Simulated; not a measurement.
## Geometry relaxation, with input and output: AgAu (part 1 of 3)

AgAu (P1, 20 atoms in the cell), computed with DFT PBE, scalar-relativistic, plane waves, PAW, no spin polarisation.

The structure was built on a prototype by a generator; it need not be a known phase. It belongs to a series of runs on one base structure; here: elements placed on the hcp lattice at random, relaxed further on a centred mesh. Figures and captions count atoms from 1; the log counts them from 0 in places.

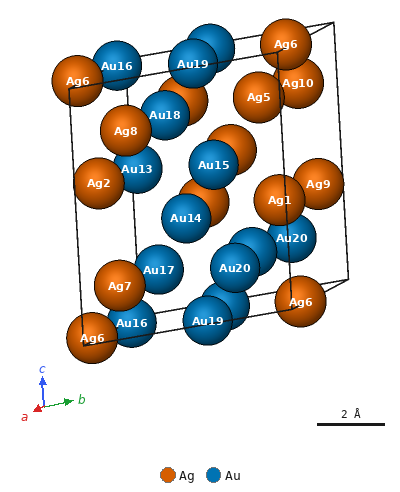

*The starting structure (spheres-only view of the cell of the calculation, set on other vectors, seen slightly off an axis; atoms are numbered from 1 in the order of the input). An atom can appear more than once, as a periodic image.*

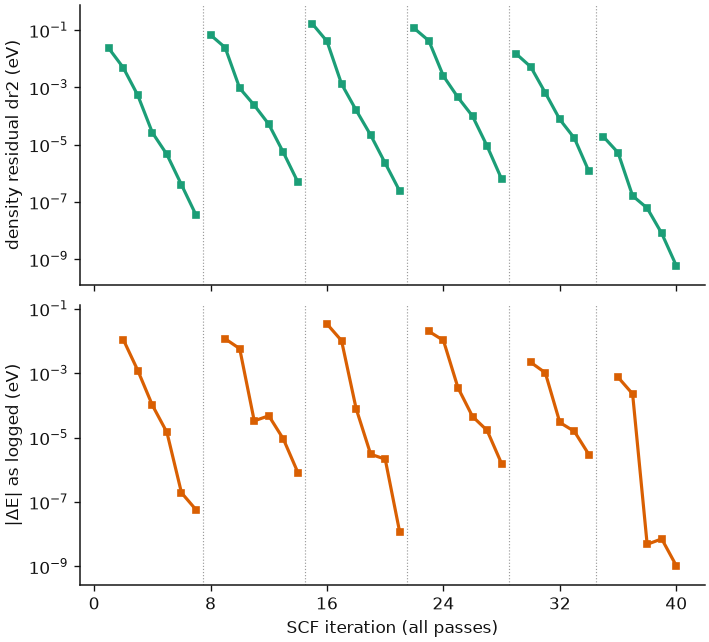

*Convergence of the self-consistent field: density residual dr2 and size of the energy change against the SCF iteration. The dotted lines part the SCF passes of the relaxation: geometry steps, rejected trials and re-solves on a re-selected basis.*

The 6 passes take 6 to 7 iterations each, 40 in all.

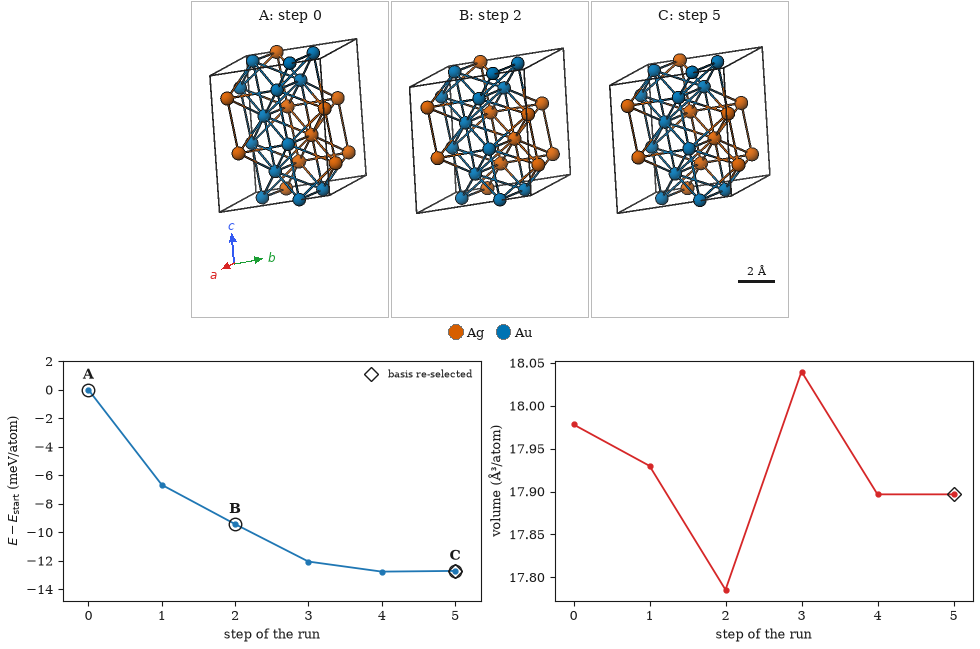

*Frames of the relaxation (ball-and-stick view of the cell of the calculation, seen slightly off an axis) above the curves, on which the letters mark them (the first geometry is step 0 here and step 1 in the log).*

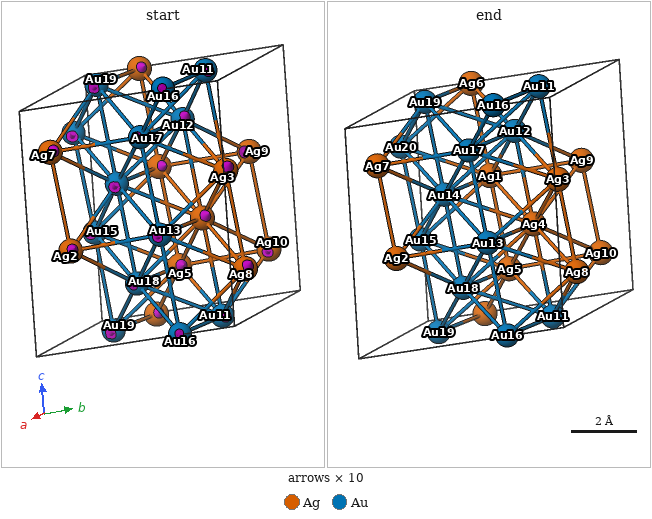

*Before (left) and after (right) the relaxation, at one scale (ball-and-stick view of the cell of the calculation, seen slightly off an axis). The pink arrows give the displacements (without the part carried along by the change of the cell), magnified 10 times.*

The largest move relative to the cell is that of Au15, 0.074 Å. Largest moves by element: Au 0.074 Å, Ag 0.068 Å. Cell: a 6.755 → 6.949 Å (+2.9 %), b 6.752 → 6.953 Å (+3.0 %), c 8.260 → 7.798 Å (−5.6 %), α 77.7° → 77.1°, β 77.6° → 77.1°, γ 86.8° → 87.9°. Volume −0.5 %. Distances before and after: Ag3–Au11 3.204 → 2.975 Å, Au13–Au16 3.183 → 2.966 Å, Au14–Au18 3.187 → 2.975 Å, Ag5–Au12 3.166 → 2.955 Å. The space group stays P1 (No. 1). After 4 geometry steps the energy has fallen by 12.8 meV per atom. The largest force component goes from 0.12 to 0.012 eV/Å. The pressure goes from 0.23 to −0.05 GPa. A last SCF at the same geometry on a re-selected plane-wave basis shifts the energy by +0.1 meV per atom. (Atoms are counted from 1 in the order of the input.)

These pictures come from the run below.

## Input file
```yaml
crystal:
  lattice:
    - [4.2524598093, -2.4480757056, -4.64245931]
    - [4.2530683457, -2.4430344249, 4.6403011397]
    - [-1.8320551594, -8.05454333, -0.0041880936]
  atoms:
    - { symbol: Ag, position: [0.1362233092, 0.3851739864, 0.6007748064] }
    - { symbol: Ag, position: [0.93557098, 0.1866469203, 0.3986579642] }
    - { symbol: Ag, position: [0.6362357976, 0.8866929825, 0.5958408525] }
    - { symbol: Ag, position: [0.4365396927, 0.6852101025, 0.3981567102] }
    - { symbol: Ag, position: [0.2347493382, 0.486350831, 0.1989814638] }
    - { symbol: Ag, position: [0.0362512575, 0.2864002245, 0.9977824867] }
    - { symbol: Ag, position: [0.8353306942, 0.0848512197, 0.7988500733] }
    - { symbol: Ag, position: [0.7365803322, 0.9847844764, 0.1982403421] }
    - { symbol: Ag, position: [0.0667346921, 0.8163332716, 0.598162152] }
    - { symbol: Ag, position: [0.1623523626, 0.9131202778, 0.2024704801] }
    - { symbol: Au, position: [0.5353195533, 0.7853394014, 0.0016007271] }
    - { symbol: Au, position: [0.3360557244, 0.5870810709, 0.7980228688] }
    - { symbol: Au, position: [0.8657082493, 0.6138153159, 0.4011886538] }
    - { symbol: Au, position: [0.5642064937, 0.3134101907, 0.6022353488] }
    - { symbol: Au, position: [0.3656290655, 0.1173147164, 0.3991169941] }
    - { symbol: Au, position: [0.9623072314, 0.7123308161, 0.9980822959] }
    - { symbol: Au, position: [0.7642443137, 0.5140025683, 0.7963354226] }
    - { symbol: Au, position: [0.6650428083, 0.4134260159, 0.198537386] }
    - { symbol: Au, position: [0.4620547571, 0.2115709303, 0.0027060779] }
    - { symbol: Au, position: [0.2624950035, 0.0122735632, 0.802463563] }
  symmetry: { detect: false }
basis:
  ecutwfc: 420
kpoints:
  mp_grid: { grid: [3, 3, 3] }
hamiltonian:
  xc: pbe
scf:
  occupations: { method: gaussian, width: 0.1 }
  lower_state_search: "off"
output:
  forces: true
  stress: true
  eigenvalues: true
relax:
  adjacent_minimum: "off"
  f_tol: 0.04
  max_steps: 25
  cell: { stress_tol: 0.3 }
```

Run as:
```bash
dft run input.yaml --threads 4 --pin off --max-ram 9216MiB --backend cpu --events-out ev --progress --plain --runs-dir out
```

## Output
```
Engine: dft, aarch64-unknown-linux-gnu
Pseudopotentials: kind: paw
Pseudopotential: Ag, paw, valence charge 19, recommended cutoff 420 eV (normal), Ag.paw
Pseudopotential: Au, paw, valence charge 19, recommended cutoff 420 eV (normal), Au.paw
Functional definition: PBE
  parameter kappa = 0.804
  parameter beta = 0.06672455060314922
  exchange = pbe_x(kappa = kappa, mu = beta*pi^2/3)
  correlation = pbe_c(beta = beta)
Crystal: 20 atoms, lattice volume = 359.563 Å³
Basis set: ecut = 420 eV, 7033 PW (Γ), exchange–correlation on 96×96×120 points (8 copies of the dense FFT grid, shifted against one another)
Bands: 228, of which v1, the nominal top of the filled ones, is band 190 counted from 1 (189 counted from 0)
Symmetry: 1 space group operations
k-points: 14 of 27 (time reversal used)
Non-local potential: Ag, projectors of the file, l = 0: 3, l = 1: 2, l = 2: 2, l = 3: 1
Non-local potential: Au, projectors of the file, l = 0: 3, l = 1: 2, l = 2: 2, l = 3: 1
PAW form: soft (Blöchl's): semilocal exchange-correlation on the pseudo side does not see the compensation charge
PAW one-centre angular grid: Ag, 590 points (default); XC on 64 Gauss nodes
PAW one-centre angular grid: Au, 590 points (default); XC on 64 Gauss nodes
Initial density: superposition of atomic densities (neutral atoms: chi_scale 0, normalization atom), corrected by the library's trained network
Initial wavefunctions: pseudopotential atomic-orbital guess
Functional: x = pbe(κ = 0.804, μ = 0.2195149727645171), c = pbe(β = 0.06672455060314922)
SCF iter   1: F=—  HF=-207399.423169 eV  |F-HF|=—  |Δ(HF+E_count)|=         —  Δρ=2.27e-3  dr2=2.34e-2  ethr=1.77e-3  ⟨swp⟩=4.4  Hψ=9498  notcnv=0  defer=177
preconditioner: auto → Resta (q_TF=auto, 2.754 Å⁻¹)  ε∞=9.1  [insulator: Δε(μ)=0.141 eV  Ē_g=10.182 eV  σ=0.100 eV  W_gap=0.52  n_scr=128 (ndim 8)  ℏωp=29.0 eV  f_vac=0.000  D(μ)=3.45/eV (n_scr^D=10)  ε∞_Penn≈9.1]
SCF iter   2: F=—  HF=-207399.434243 eV  |F-HF|=—  |Δ(HF+E_count)|=   1.11e-2  Δρ=1.21e-3  dr2=4.89e-3  ethr=6.16e-6  ⟨swp⟩=2.1  Hψ=5217  notcnv=0  defer=252
SCF iter   3: F=—  HF=-207399.435454 eV  |F-HF|=—  |Δ(HF+E_count)|=   1.21e-3  Δρ=3.64e-4  dr2=5.27e-4  ethr=1.29e-6  ⟨swp⟩=2.0  Hψ=4308  notcnv=0  defer=252
SCF iter   4: F=—  HF=-207399.435554 eV  |F-HF|=—  |Δ(HF+E_count)|=   1.01e-4  Δρ=8.70e-5  dr2=2.63e-5  ethr=1.39e-7  ⟨swp⟩=2.0  Hψ=4308  notcnv=0  defer=252
SCF iter   5: F=—  HF=-207399.435569 eV  |F-HF|=—  |Δ(HF+E_count)|=   1.45e-5  Δρ=3.50e-5  dr2=4.53e-6  ethr=6.93e-9  ⟨swp⟩=2.0  Hψ=4728  notcnv=0  defer=252
SCF iter   6: F=—  HF=-207399.435569 eV  |F-HF|=—  |Δ(HF+E_count)|=   1.93e-7  Δρ=1.11e-5  dr2=3.97e-7  ethr=1.19e-9  ⟨swp⟩=2.0  Hψ=4286  notcnv=0  defer=252
SCF iter   7: F=-207399.435569 eV  HF=-207399.435569 eV  |F-HF|=1.17e-8  |Δ(HF+E_count)|=   5.72e-8  Δρ=3.29e-6  dr2=3.48e-8  ethr=2.63e-11  ⟨swp⟩=10.7  Hψ=15611  notcnv=0
SCF 1 converged in 7 iterations: F = -207399.435569 eV  dr2 = 3.48e-8
  greatest PAW one-centre occupation: 1.000 electrons in one spin orbital (limit 2), on the Ag atom at site 9 (counted from 0), in its partial waves of l = 0
relax step   1: F+E_penalty+E_count = -207399.43556882 eV  Δ(F+E_penalty+E_count) = +0.000e0 eV  max|allowed force component| = 1.225e-1 eV/Å  Δτ_max = 0.0000 Å  P = +0.229 GPa  Ω = 359.563 Å³  (7 SCF iters, dr2 threshold 1.00e-7 eV, accepted)
Crystal: 20 atoms, lattice volume = 358.598 Å³
Basis set: ecut = 420 eV, 7029 PW (Γ), exchange–correlation on 96×96×120 points (8 copies of the dense FFT grid, shifted against one another)
Initial density: handed on by an earlier stage of this run
Initial wavefunctions: those handed on with the density
iter 1 solved again at ethr=1.92e-5 eV; its pass at ethr=3.10e-3 eV (dr2=7.30e-2 eV) is discarded
SCF iter   1: F=—  HF=-207399.586608 eV  |F-HF|=—  |Δ(HF+E_count)|=         —  Δρ=4.23e-3  dr2=6.77e-2  ethr=1.92e-5  ⟨swp⟩=2.4  Hψ=14425  notcnv=0
preconditioner: auto → Kerker (q_TF=auto, 2.755 Å⁻¹)  [metal: Δε(μ)=0.010 eV  Ē_g=10.180 eV  σ=0.100 eV  W_gap=0.06  n_scr=116 (ndim 8)  ℏωp=29.1 eV  f_vac=0.000  D(μ)=7.20/eV (n_scr^D=42)]
SCF iter   2: F=—  HF=-207399.574870 eV  |F-HF|=—  |Δ(HF+E_count)|=   1.17e-2  Δρ=2.41e-3  dr2=2.47e-2  ethr=1.78e-5  ⟨swp⟩=1.0  Hψ=3192  notcnv=0
SCF iter   3: F=—  HF=-207399.569094 eV  |F-HF|=—  |Δ(HF+E_count)|=   5.78e-3  Δρ=3.55e-4  dr2=9.40e-4  ethr=6.50e-6  ⟨swp⟩=2.1  Hψ=4737  notcnv=0
SCF iter   4: F=—  HF=-207399.569061 eV  |F-HF|=—  |Δ(HF+E_count)|=   3.30e-5  Δρ=1.72e-4  dr2=2.39e-4  ethr=2.47e-7  ⟨swp⟩=2.1  Hψ=5161  notcnv=0
SCF iter   5: F=—  HF=-207399.569014 eV  |F-HF|=—  |Δ(HF+E_count)|=   4.75e-5  Δρ=7.27e-5  dr2=5.16e-5  ethr=6.30e-8  ⟨swp⟩=2.8  Hψ=5748  notcnv=0
SCF iter   6: F=—  HF=-207399.569005 eV  |F-HF|=—  |Δ(HF+E_count)|=   9.04e-6  Δρ=2.85e-5  dr2=5.36e-6  ethr=1.36e-8  ⟨swp⟩=2.8  Hψ=5044  notcnv=0
SCF iter   7: F=-207399.569004 eV  HF=-207399.569004 eV  |F-HF|=2.85e-7  |Δ(HF+E_count)|=   8.16e-7  Δρ=9.63e-6  dr2=4.91e-7  ethr=5.26e-10  ⟨swp⟩=5.9  Hψ=11628  notcnv=0
SCF 2 converged in 7 iterations: F = -207399.569004 eV  dr2 = 4.91e-7
  greatest PAW one-centre occupation: 1.000 electrons in one spin orbital (limit 2), on the Ag atom at site 8 (counted from 0), in its partial waves of l = 0
relax step   2: F+E_penalty+E_count = -207399.56900366 eV  Δ(F+E_penalty+E_count) = -1.334e-1 eV  max|allowed force component| = 7.714e-2 eV/Å  Δτ_max = 0.0441 Å  P = +0.047 GPa  Ω = 358.598 Å³  energy of the carried Pulay correction = +3.597e-4 eV  (7 SCF iters, dr2 threshold 2.00e-6 eV, accepted)
Crystal: 20 atoms, lattice volume = 355.708 Å³
Basis set: ecut = 420 eV, 6977 PW (Γ), exchange–correlation on 96×96×120 points (8 copies of the dense FFT grid, shifted against one another)
iter 1 solved again at ethr=4.46e-5 eV; its pass at ethr=3.10e-3 eV (dr2=1.69e-1 eV) is discarded
SCF iter   1: F=—  HF=-207399.668132 eV  |F-HF|=—  |Δ(HF+E_count)|=         —  Δρ=6.11e-3  dr2=1.65e-1  ethr=4.46e-5  ⟨swp⟩=2.0  Hψ=15105  notcnv=0
preconditioner: auto → Resta (q_TF=auto, 2.759 Å⁻¹)  ε∞=9.2  [insulator: Δε(μ)=0.164 eV  Ē_g=10.224 eV  σ=0.100 eV  W_gap=0.51  n_scr=116 (ndim 8)  ℏωp=29.2 eV  f_vac=0.000  D(μ)=6.68/eV (n_scr^D=34)  ε∞_Penn≈9.2]
SCF iter   2: F=—  HF=-207399.634409 eV  |F-HF|=—  |Δ(HF+E_count)|=   3.37e-2  Δρ=3.25e-3  dr2=4.08e-2  ethr=4.35e-5  ⟨swp⟩=1.0  Hψ=3192  notcnv=0
SCF iter   3: F=—  HF=-207399.624241 eV  |F-HF|=—  |Δ(HF+E_count)|=   1.02e-2  Δρ=6.10e-4  dr2=1.32e-3  ethr=1.07e-5  ⟨swp⟩=2.0  Hψ=4736  notcnv=0
SCF iter   4: F=—  HF=-207399.624161 eV  |F-HF|=—  |Δ(HF+E_count)|=   7.98e-5  Δρ=2.28e-4  dr2=1.61e-4  ethr=3.47e-7  ⟨swp⟩=2.1  Hψ=5442  notcnv=0
SCF iter   5: F=—  HF=-207399.624158 eV  |F-HF|=—  |Δ(HF+E_count)|=   3.04e-6  Δρ=7.91e-5  dr2=2.16e-5  ethr=4.24e-8  ⟨swp⟩=2.2  Hψ=4842  notcnv=0
SCF iter   6: F=—  HF=-207399.624156 eV  |F-HF|=—  |Δ(HF+E_count)|=   2.13e-6  Δρ=2.44e-5  dr2=2.25e-6  ethr=5.69e-9  ⟨swp⟩=2.0  Hψ=5043  notcnv=0
SCF iter   7: F=-207399.624156 eV  HF=-207399.624156 eV  |F-HF|=1.38e-7  |Δ(HF+E_count)|=   1.13e-8  Δρ=7.80e-6  dr2=2.37e-7  ethr=5.26e-10  ⟨swp⟩=5.8  Hψ=11179  notcnv=0
SCF 3 converged in 7 iterations: F = -207399.624156 eV  dr2 = 2.37e-7
relax step   3: F+E_penalty+E_count = -207399.62415553 eV  Δ(F+E_penalty+E_count) = -5.515e-2 eV  max|allowed force component| = 1.091e-1 eV/Å  Δτ_max = 0.0477 Å  P = +0.794 GPa  Ω = 355.708 Å³  energy of the carried Pulay correction = +1.443e-3 eV  (7 SCF iters, dr2 threshold 2.00e-6 eV, accepted)
Crystal: 20 atoms, lattice volume = 360.797 Å³
Basis set: ecut = 420 eV, 7061 PW (Γ), exchange–correlation on 96×96×120 points (8 copies of the dense FFT grid, shifted against one another)
iter 1 solved again at ethr=3.01e-5 eV; its pass at ethr=3.10e-3 eV (dr2=1.14e-1 eV) is discarded
SCF iter   1: F=—  HF=-207399.707440 eV  |F-HF|=—  |Δ(HF+E_count)|=         —  Δρ=4.50e-3  dr2=1.15e-1  ethr=3.01e-5  ⟨swp⟩=1.7  Hψ=13066  notcnv=0
preconditioner: auto → Kerker (q_TF=auto, 2.752 Å⁻¹)  [metal: Δε(μ)=0.073 eV  Ē_g=10.125 eV  σ=0.100 eV  W_gap=0.37  n_scr=116 (ndim 8)  ℏωp=29.0 eV  f_vac=0.000  D(μ)=6.23/eV (n_scr^D=30)]
SCF iter   2: F=—  HF=-207399.687511 eV  |F-HF|=—  |Δ(HF+E_count)|=   1.99e-2  Δρ=2.54e-3  dr2=4.25e-2  ethr=3.01e-5  ⟨swp⟩=1.0  Hψ=3192  notcnv=0
SCF iter   3: F=—  HF=-207399.677127 eV  |F-HF|=—  |Δ(HF+E_count)|=   1.04e-2  Δρ=4.08e-4  dr2=2.49e-3  ethr=1.12e-5  ⟨swp⟩=2.0  Hψ=4731  notcnv=0
SCF iter   4: F=—  HF=-207399.676775 eV  |F-HF|=—  |Δ(HF+E_count)|=   3.53e-4  Δρ=2.15e-4  dr2=4.47e-4  ethr=6.54e-7  ⟨swp⟩=1.1  Hψ=3195  notcnv=0
SCF iter   5: F=—  HF=-207399.676730 eV  |F-HF|=—  |Δ(HF+E_count)|=   4.51e-5  Δρ=1.08e-4  dr2=9.91e-5  ethr=1.18e-7  ⟨swp⟩=2.2  Hψ=4878  notcnv=0
SCF iter   6: F=—  HF=-207399.676713 eV  |F-HF|=—  |Δ(HF+E_count)|=   1.67e-5  Δρ=4.42e-5  dr2=8.96e-6  ethr=2.61e-8  ⟨swp⟩=2.1  Hψ=5091  notcnv=0
SCF iter   7: F=-207399.676711 eV  HF=-207399.676711 eV  |F-HF|=2.45e-7  |Δ(HF+E_count)|=   1.54e-6  Δρ=1.13e-5  dr2=6.27e-7  ethr=5.26e-10  ⟨swp⟩=6.4  Hψ=11793  notcnv=0
SCF 4 converged in 7 iterations: F = -207399.676711 eV  dr2 = 6.27e-7
  greatest PAW one-centre occupation: 1.000 electrons in one spin orbital (limit 2), on the Ag atom at site 1 (counted from 0), in its partial waves of l = 0
relax step   4: F+E_penalty+E_count = -207399.67671115 eV  Δ(F+E_penalty+E_count) = -5.256e-2 eV  max|allowed force component| = 3.426e-2 eV/Å  Δτ_max = 0.0450 Å  P = -0.947 GPa  Ω = 360.797 Å³  energy of the carried Pulay correction = -4.587e-4 eV  (7 SCF iters, dr2 threshold 2.00e-6 eV, accepted)
```

Timing: the PBE cell relaxation behind this (20 atoms in its input) took 4.4 min (wall time) on 4 threads of Arm Neoverse V2, with a peak memory of 2.2 GiB. The host was shared, and the program was a development build.
